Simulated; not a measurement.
The input:

```
crystal:
  lattice:
    - [3.4736339611, 0.0, 0.0]
    - [-1.7368169805, 3.0082552538, 0.0]
    - [0.0, 0.0, 6.7689831976]
  atoms:
    - { symbol: As, position: [0.0, 0.0, 0.0] }
    - { symbol: S, position: [0.3333333333, 0.6666666667, 0.2157131064] }
    - { symbol: S, position: [0.6666666667, 0.3333333333, 0.7842868936] }
basis:
  ecutwfc: 420
kpoints:
  mp_grid: { grid: [18, 18, 8] }
  band_path:
    path:
      - [[0.0, 0.0, 0.0], [0.5, 0.0, 0.0], [0.33333333, 0.33333333, 0.0], [0.0, 0.0, 0.0], [0.0, 0.0, 0.5], [0.5, 0.0, 0.5], [0.33333333, 0.33333333, 0.5], [0.0, 0.0, 0.5]]
      - [[0.5, 0.0, 0.5], [0.5, 0.0, 0.0]]
      - [[0.33333333, 0.33333333, 0.5], [0.33333333, 0.33333333, 0.0]]
    npoints: 14
hamiltonian:
  xc: pbe
scf:
  occupations: { method: gaussian, width: 0.1 }
  n_extra_bands: 7
output:
  forces: true
  stress: true
  eigenvalues: true
  populations: true
  dos: { projected: true, de: 0.02, nscf_kmesh: { grid: [22, 22, 10] } }
  bader: true
  write_density: true
  write_potential: true
  elf: true
  volumetric_format: npy
```

Command:
```bash
dft run input.yaml --threads 1 --pin off --max-ram 2048MiB --backend cpu --events-out ev --progress --plain --runs-dir out
```

Predict the main features of the band structure and density of states. The path is Γ–M–K–Γ–A–L–H–A|L–M|H–K.

A metal: 1 band crosses the Fermi level along this path. At K the nearest levels lie 0.13 eV below and 4.26 eV above the Fermi level. The density of states at the Fermi level isn't well fixed here: it changes fast, and within 0.3 eV it runs from 0.92 to 2.1 per eV and cell. By projected weight, the states within 0.3 eV of the Fermi level are S 3p (80 %) and As 4s (20 %).

The structure is an invented one, so it need not be a known or stable phase.

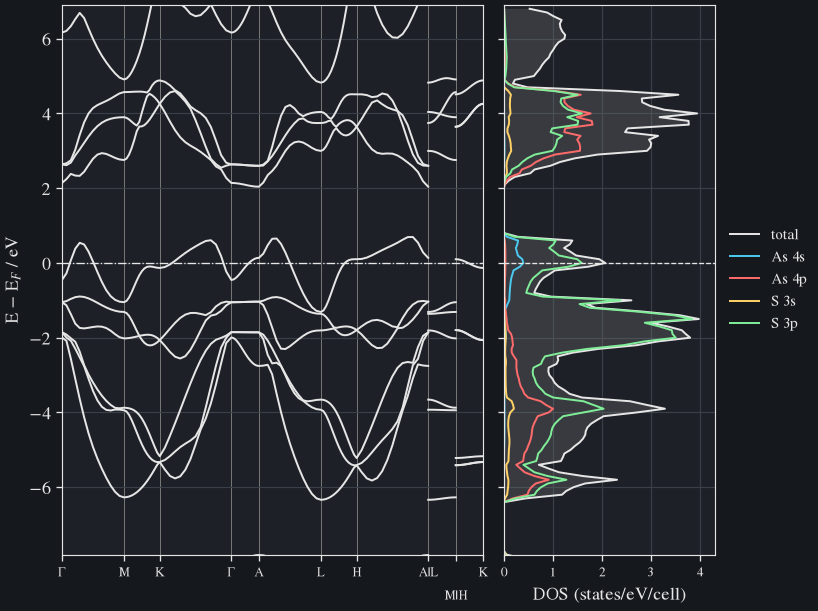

Band structure and density of states. Energies are counted from the Fermi level. The partial curves are projected on Löwdin-orthogonalised atomic shells.

The PBE single point behind this (3 atoms in its input) took 38 s on one thread of AMD EPYC 9R14 (Zen 4), with a peak memory of 0.77 GiB. The host was shared with other jobs. The program was a development build.
